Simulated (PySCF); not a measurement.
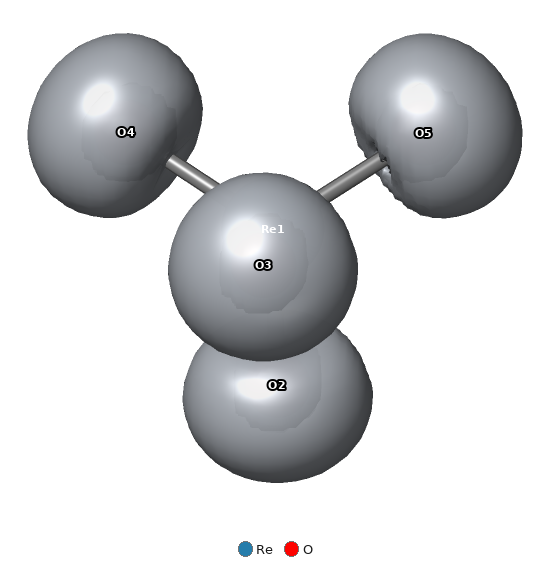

The picture shows: O₄Re (charge −1). Isosurface of the electron localisation function at 0.75 (grey), seen across its widest extent. Core shells and regions of very low density are left out.

Geometry: PBE0-D3(BJ)/ma-def2-SVP; core potentials replace the inner electrons of Re.

These are results of PySCF 2.14.0, density-fitted response routines, DFT single point, gas phase, functional BP86, not measurements.

```xyz
5

Re    0.0051   -0.0003   -0.0158
O     0.0219    0.0054    1.7149
O     1.6313   -0.0045   -0.6070
O    -0.8135    1.4126   -0.5900
O    -0.8173   -1.4148   -0.5807
```

Question: Identify the bonds, lone pairs and shells in this picture.

Answer: The ELF exceeds this value in four regions wrapped around O (the valence shell of each).

Values along some short contacts:
Re–O (1.73 Å): the ELF peaks at about 0.80 in the valence shell of O, 0.5 Å from its nucleus, and is about 0.35 at the midpoint.

The PySCF run behind this (5 atoms in its input) took 12 s on one thread of Arm Neoverse N1, with a peak memory of 0.42 GiB. The host was shared, so the time is rough.
